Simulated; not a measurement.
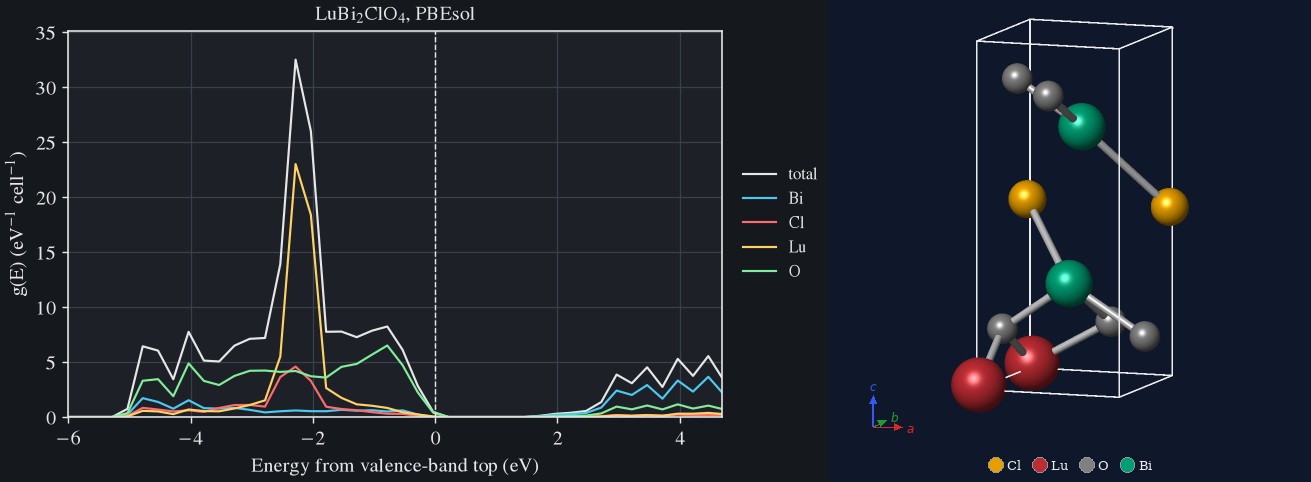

Density of states, beside the structure. Energies are counted from the top of the valence band. The partial curves are projected on Löwdin-orthogonalised atomic shells.

This input was run:

```
crystal:
  lattice:
    - [3.86449107, 0.00679982, 0.00278495]
    - [0.00679982, 3.89075872, 0.00085706]
    - [0.00644984, 0.00198556, 8.9758965]
  atoms:
    - { symbol: Cl, position: [0.005289, 0.937079, 0.487842] }
    - { symbol: Lu, position: [0.016239, 0.997164, 0.013488] }
    - { symbol: O, position: [0.497036, 0.015202, 0.852453] }
    - { symbol: O, position: [0.091398, 0.516866, 0.862156] }
    - { symbol: O, position: [0.576587, 0.974712, 0.146659] }
    - { symbol: O, position: [0.992866, 0.502367, 0.14292] }
    - { symbol: Bi, position: [0.536701, 0.540266, 0.732287] }
    - { symbol: Bi, position: [0.473257, 0.47113, 0.284908] }
kpoints:
  mp_grid: { grid: [5, 5, 2], shift: [0.5, 0.0, 0.5] }
magnetization:
  spin_polarized: false
scf:
  occupations: { method: fermi_dirac }
  lower_state_search: "off"
  max_iter: 200
hamiltonian:
  pseudopotentials: { kind: paw }
  xc: pbesol
basis:
  ecutwfc: 420
  fft_grid_basis: typed
output:
  forces: true
  stress: true
  eigenvalues: true
  bader: true
  populations: true
  elf: true
  write_potential: true
  volumetric_format: npy
  dos:
    e_range: [-12, 8]
    de: 0.05
    projected: { site_lists: { Bi: [Bi], Cl: [Cl], Lu: [Lu], O: [O] } }
checkpoint:
  read: saved_state
```

Question: Is there a gap at the Fermi level, and how wide?

Answer: There is a gap; over the k points computed it is 1.69 eV.

Question: How wide is the upper valence band?

Answer: The upper group of valence states starts about 5.0 eV under the valence-band top, with a gap beneath it; it holds about 44 electrons a cell.

Question: Where is the tallest peak in the window, and which states make it?

Answer: The tallest peak in the window is at −2.3 eV; by projected weight it is Lu (70 %), Cl (15 %) and O (15 %).

The structure was built from a prototype or by substitution, so it need not be a known phase. The atoms aren't at rest in this cell (largest force 3.6 eV/Å), so the relaxed material can differ. Spin-orbit coupling is left out, which matters for Bi and Lu.

Time and hardware: the calculation behind this (8 atoms in its input) took 2 min of wall time on one thread (processor not recorded). The program was a development build.
